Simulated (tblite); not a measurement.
**C6H15OPSi: geometry relaxation**

System: C6H15OPSi.
Method: GFN2-xTB geometry optimisation, gas phase (tblite 0.8.0).

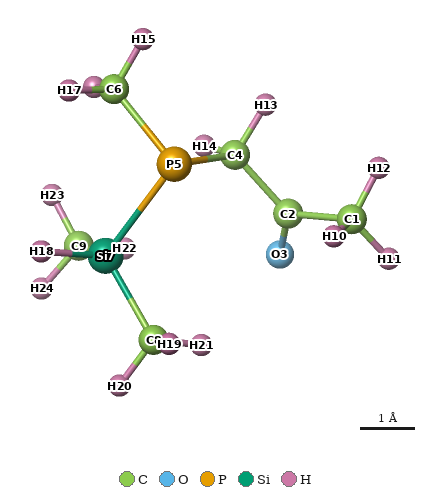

**Figure 1.** The structure as given in the input (ball-and-stick view, seen on its broad side; atoms are numbered from 1 in the order of the input). Bond lengths as drawn: C–C 1.51 to 1.52 Å, C–H 1.08 to 1.11 Å, C–O 1.21 Å, C–P 1.83 to 1.85 Å, C–Si 1.84 Å, H–Si 1.49 Å and P–Si 2.24 Å.

### Input file
```
{"job": {"kind": "relax", "xc": "GFN2-xTB", "basis": "xTB"}, "charge": 0, "multiplicity": 1}
C      2.749100     1.476300     0.544000
C      1.251100     1.447700     0.788100
O      0.547900     2.408600     0.546700
C      0.672700     0.159700     1.336300
P      0.523900    -1.309000     0.218600
C     -0.467600    -2.427200     1.274200
Si    -1.033300    -0.608600    -1.236600
C     -0.227300     0.457400    -2.507800
C     -2.415600     0.231000    -0.359300
H      2.989400     0.809900    -0.276900
H      3.039200     2.495500     0.281500
H      3.272300     1.178300     1.451500
H      1.293200    -0.142100     2.206600
H     -0.301200     0.392700     1.774000
H      0.146500    -2.767800     2.115900
H     -1.349800    -1.937300     1.709000
H     -0.789000    -3.305100     0.720600
H     -1.545100    -1.852900    -1.875000
H      0.591000    -0.066200    -3.000700
H     -0.947400     0.740000    -3.280200
H      0.163600     1.381300    -2.076800
H     -2.091200     1.156600     0.132800
H     -2.865200    -0.400600     0.414400
H     -3.218900     0.501700    -1.065400
```

The first line tells a small driver script what to run in tblite; the rest is the geometry in Å.

Machine: 1 CPU thread, shared host.

Launch command:
```bash
OMP_NUM_THREADS=1 python <driver script> task.json out
```

### Log
```
step      E/eV     max force
  0    -783.13686    1.896
  1    -783.25513    0.709
  2    -783.27860    0.675
  3    -783.29644    0.312
  4    -783.30903    0.273
  5    -783.31940    0.208
  6    -783.32545    0.202
  7    -783.33286    0.218
  8    -783.33888    0.210
  9    -783.34491    0.175
 10    -783.35000    0.175
 11    -783.35465    0.150
 12    -783.35863    0.142
 13    -783.36195    0.149
 14    -783.36485    0.142
 15    -783.36785    0.138
 16    -783.37128    0.175
 17    -783.37482    0.152
 18    -783.37742    0.101
 19    -783.37872    0.076
 20    -783.37943    0.067
 21    -783.38013    0.073
 22    -783.38097    0.080
 23    -783.38189    0.076
 24    -783.38283    0.071
 25    -783.38384    0.069
 26    -783.38503    0.087
 27    -783.38642    0.097
 28    -783.38773    0.097
 29    -783.38866    0.061
 30    -783.38933    0.057
 31    -783.38997    0.072
 32    -783.39060    0.064
 33    -783.39115    0.057
 34    -783.39153    0.042
 35    -783.39183    0.037
 36    -783.39215    0.040
 37    -783.39252    0.045
 38    -783.39293    0.048
 39    -783.39334    0.044
 40    -783.39376    0.047
 41    -783.39420    0.048
 42    -783.39462    0.051
 43    -783.39499    0.052
 44    -783.39534    0.040
 45    -783.39575    0.047
 46    -783.39626    0.052
 47    -783.39682    0.056
 48    -783.39733    0.058
 49    -783.39777    0.050
 50    -783.39823    0.046
 51    -783.39868    0.042
 52    -783.39911    0.050
 53    -783.39958    0.052
 54    -783.40017    0.068
 55    -783.40087    0.073
 56    -783.40149    0.047
 57    -783.40187    0.033
 58    -783.40208    0.032
 59    -783.40223    0.051
 60    -783.40247    0.045
 61    -783.40271    0.027
 62    -783.40284    0.025
 63    -783.40294    0.023
 64    -783.40306    0.030
 65    -783.40318    0.027
 66    -783.40335    0.034
 67    -783.40356    0.040
 68    -783.40382    0.040
 69    -783.40411    0.050
 70    -783.40441    0.046
 71    -783.40467    0.036
 72    -783.40487    0.033
 73    -783.40500    0.024
 74    -783.40508    0.024
 75    -783.40516    0.024
 76    -783.40524    0.034
 77    -783.40535    0.036
 78    -783.40549    0.027
 79    -783.40563    0.035
 80    -783.40574    0.030
 81    -783.40583    0.025
 82    -783.40591    0.018
 83    -783.40597    0.018
 84    -783.40604    0.021
 85    -783.40609    0.019
 86    -783.40616    0.019
 87    -783.40624    0.019
 88    -783.40632    0.018
 89    -783.40638    0.014
 90    -783.40642    0.015
 91    -783.40646    0.015
 92    -783.40651    0.016
 93    -783.40656    0.017
 94    -783.40662    0.016
 95    -783.40669    0.022
 96    -783.40678    0.025
 97    -783.40686    0.022
 98    -783.40692    0.015
 99    -783.40695    0.011
100    -783.40698    0.010
101    -783.40700    0.012
102    -783.40702    0.011
103    -783.40704    0.007
```

### Trajectory as extended XYZ (Å, eV, eV/Å), 4 of the 104 frames kept, from step=0 to step=103
```
24
Properties=species:S:1:pos:R:3:forces:R:3 step=0 energy=-783.13686
C     2.7491    1.4763    0.5440   -0.4580   0.2950   0.2770
C     1.2511    1.4477    0.7881   -0.1620   0.0710  -0.4690
O     0.5479    2.4086    0.5467    0.2650  -0.5330   0.1460
C     0.6727    0.1597    1.3363    0.1830   0.6000   1.2280
P     0.5239   -1.3090    0.2186    0.9110  -0.2560  -0.6830
C    -0.4676   -2.4272    1.2742   -0.3960   0.0460   0.8370
Si   -1.0333   -0.6086   -1.2366    0.2860  -1.4880   0.1470
C    -0.2273    0.4574   -2.5078    0.4220   0.7980  -0.9300
C    -2.4156    0.2310   -0.3593   -1.5400   0.9450   0.5760
H     2.9894    0.8099   -0.2769    0.0350  -0.1740   0.0540
H     3.0392    2.4955    0.2815    0.0010  -0.1340  -0.0160
H     3.2723    1.1783    1.4515    0.0270  -0.1220  -0.1760
H     1.2932   -0.1421    2.2066    0.0040  -0.0870  -0.4540
H    -0.3012    0.3927    1.7740   -0.2750   0.0240  -0.1750
H     0.1465   -2.7678    2.1159    0.0210   0.0220  -0.1670
H    -1.3498   -1.9373    1.7090    0.1230  -0.0380  -0.1990
H    -0.7890   -3.3051    0.7206    0.0740   0.0970  -0.1660
H    -1.5451   -1.8529   -1.8750    0.0690   0.1250   0.0730
H     0.5910   -0.0662   -3.0007   -0.0390   0.1230   0.0510
H    -0.9474    0.7400   -3.2802    0.1800  -0.0270   0.1220
H     0.1636    1.3813   -2.0768   -0.0120  -0.1440  -0.0910
H    -2.0912    1.1566    0.1328   -0.0760  -0.2090  -0.1800
H    -2.8652   -0.4006    0.4144    0.0730   0.1270  -0.1970
H    -3.2189    0.5017   -1.0654    0.2830  -0.0620   0.3920
24
Properties=species:S:1:pos:R:3:forces:R:3 step=34 energy=-783.39153
C     2.6596    1.3963    0.5345   -0.0020   0.0130  -0.0030
C     1.1708    1.3879    0.7532    0.0120  -0.0190   0.0050
O     0.4375    2.2523    0.3320    0.0100  -0.0260   0.0230
C     0.6569    0.1780    1.4671   -0.0070  -0.0090  -0.0050
P     0.6437   -1.2596    0.2493   -0.0080  -0.0060  -0.0350
C    -0.3776   -2.4155    1.2746    0.0100   0.0060  -0.0100
Si   -0.9869   -0.5777   -1.1796   -0.0280  -0.0180   0.0170
C    -0.2006    0.5114   -2.5226   -0.0120  -0.0170   0.0290
C    -2.4552    0.3092   -0.3424    0.0120   0.0020  -0.0050
H     2.8883    0.6378   -0.2161   -0.0070   0.0000   0.0410
H     2.9900    2.3671    0.1746   -0.0100  -0.0010  -0.0180
H     3.1850    1.1371    1.4504    0.0090   0.0120  -0.0310
H     1.3186   -0.1178    2.2836   -0.0090   0.0190   0.0150
H    -0.3533    0.3435    1.8452   -0.0180   0.0080  -0.0090
H     0.2224   -2.7792    2.1075    0.0010  -0.0020   0.0010
H    -1.2744   -1.9338    1.6592    0.0020   0.0040  -0.0060
H    -0.6596   -3.2624    0.6531    0.0060   0.0000   0.0010
H    -1.4745   -1.8429   -1.7682    0.0000  -0.0010  -0.0170
H     0.6370    0.0099   -2.9980    0.0030   0.0060   0.0120
H    -0.9278    0.7492   -3.2920    0.0100   0.0010   0.0030
H     0.1584    1.4461   -2.1031   -0.0030   0.0060  -0.0070
H    -2.1325    1.2454    0.1049    0.0070   0.0050  -0.0020
H    -2.9069   -0.3026    0.4346    0.0150   0.0130   0.0060
H    -3.2305    0.5401   -1.0665    0.0070   0.0050  -0.0060
24
Properties=species:S:1:pos:R:3:forces:R:3 step=69 energy=-783.40411
C     2.6115    1.3836    0.5034    0.0140  -0.0170   0.0000
C     1.1303    1.3816    0.7625    0.0060  -0.0080  -0.0040
O     0.3939    2.2661    0.3919   -0.0070  -0.0190   0.0110
C     0.6285    0.1572    1.4613    0.0000   0.0040  -0.0070
P     0.6413   -1.2715    0.2321   -0.0020   0.0160  -0.0050
C    -0.3471   -2.4581    1.2524    0.0070   0.0070  -0.0100
Si   -0.9999   -0.5812   -1.1804   -0.0140  -0.0070   0.0480
C    -0.1810    0.5128   -2.4964    0.0030  -0.0080   0.0050
C    -2.4192    0.3684   -0.3319   -0.0030   0.0080   0.0110
H     2.8583    0.4823   -0.0592    0.0050   0.0300  -0.0140
H     2.9024    2.2694   -0.0569   -0.0020  -0.0410   0.0210
H     3.1566    1.3440    1.4445   -0.0090   0.0400  -0.0130
H     1.2922   -0.1297    2.2801   -0.0110  -0.0010  -0.0040
H    -0.3862    0.3085    1.8346    0.0060  -0.0010   0.0100
H     0.2597   -2.7949    2.0919   -0.0070  -0.0030   0.0030
H    -1.2641   -2.0069    1.6262   -0.0020  -0.0050  -0.0040
H    -0.5901   -3.3179    0.6323   -0.0090   0.0010   0.0030
H    -1.5280   -1.8241   -1.7762    0.0020  -0.0180  -0.0110
H     0.7092    0.0438   -2.9030    0.0180  -0.0020  -0.0130
H    -0.8630    0.7066   -3.3170   -0.0030   0.0040  -0.0080
H     0.1066    1.4684   -2.0691    0.0100   0.0160  -0.0160
H    -2.0548    1.3181    0.0504   -0.0040   0.0130   0.0010
H    -2.8502   -0.1864    0.4975    0.0030  -0.0110  -0.0030
H    -3.2184    0.5797   -1.0355    0.0000   0.0030   0.0010
24
Properties=species:S:1:pos:R:3:forces:R:3 step=103 energy=-783.40704
C     2.5973    1.4056    0.5001    0.0010   0.0000   0.0010
C     1.1183    1.3648    0.7693    0.0000   0.0010  -0.0030
O     0.3585    2.2333    0.4082   -0.0070  -0.0020   0.0000
C     0.6492    0.1316    1.4737   -0.0010   0.0020  -0.0020
P     0.6408   -1.2820    0.2275    0.0010  -0.0060  -0.0020
C    -0.3659   -2.4694    1.2289    0.0010   0.0030   0.0000
Si   -0.9995   -0.5652   -1.1707   -0.0030   0.0020   0.0010
C    -0.1665    0.4986   -2.5047   -0.0020   0.0010   0.0000
C    -2.4082    0.3939   -0.3142    0.0000  -0.0010  -0.0020
H     2.8959    0.4677    0.0333    0.0020   0.0000   0.0020
H     2.8451    2.2435   -0.1461   -0.0010  -0.0010   0.0020
H     3.1367    1.5035    1.4402    0.0050   0.0000   0.0010
H     1.3376   -0.1566    2.2711    0.0000   0.0000  -0.0020
H    -0.3562    0.2696    1.8758   -0.0030   0.0000   0.0030
H     0.2252   -2.8167    2.0752   -0.0010   0.0010  -0.0020
H    -1.2857   -2.0146    1.5914    0.0020  -0.0050   0.0050
H    -0.6072   -3.3232    0.5994   -0.0010   0.0040   0.0040
H    -1.5455   -1.8047   -1.7617    0.0060  -0.0010  -0.0010
H     0.7287    0.0195   -2.8900   -0.0030  -0.0020  -0.0020
H    -0.8406    0.6689   -3.3374    0.0010   0.0030  -0.0040
H     0.1176    1.4670   -2.1044   -0.0020   0.0000   0.0020
H    -2.0414    1.3427    0.0682    0.0040  -0.0060  -0.0010
H    -2.8345   -0.1645    0.5155    0.0000   0.0040  -0.0010
H    -3.2113    0.6065   -1.0131    0.0000   0.0040   0.0000
```

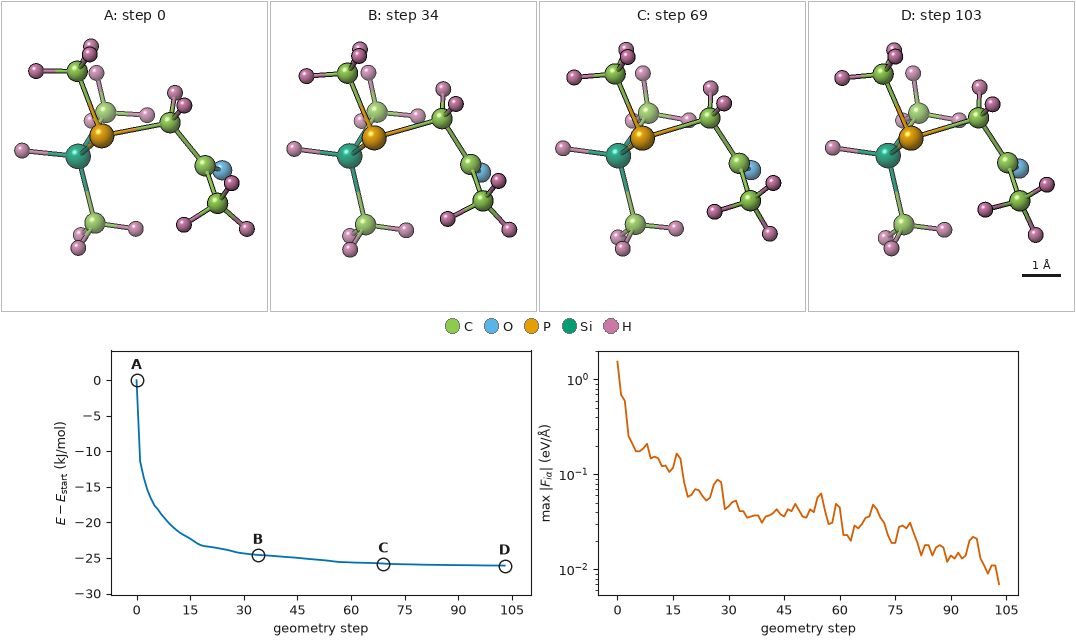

**Figure 2.** Frames of the relaxation (ball-and-stick view, seen at a tilt) above the curves, on which the letters mark them (steps are counted from 0).

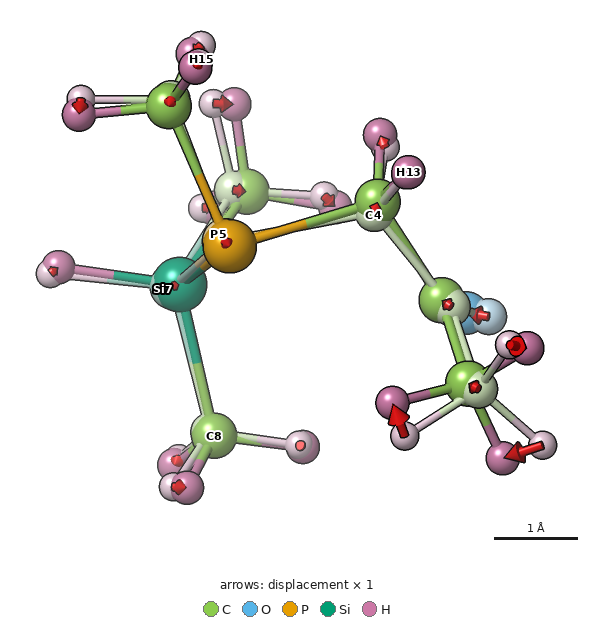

**Figure 3.** Start (faint) and end (solid) with the displacements as red arrows, at true length (ball-and-stick view, seen at a tilt). The two geometries are laid on each other by the best rigid fit. After 103 geometry steps the energy has fallen by 26.1 kJ/mol. Largest force component: 1.5 eV/Å at the start, 0.007 eV/Å at the end. The largest move after the best rigid fit is that of H11, 0.54 Å. By element the largest moves are H 0.54 Å, O 0.29 Å, C 0.17 Å, P 0.12 Å, Si 0.09 Å. Among the contacts that change: Si7–C9 1.840 → 1.907 Å, Si7–C8 1.844 → 1.899 Å, C4–P5 1.852 → 1.885 Å, P5–Si7 2.243 → 2.271 Å. Among the angles that change: C2–C4–P5 119.1° → 108.0°, H13–C4–H14 104.0° → 110.2°, C2–C4–H13 107.5° → 111.3°. (Atoms are counted from 1 in the order of the input.)

### Key numbers

| quantity | value |
| --- | --- |
| outcome | converged |
| total energy | −783.4070 eV |
| peak memory | 0.18 GiB |
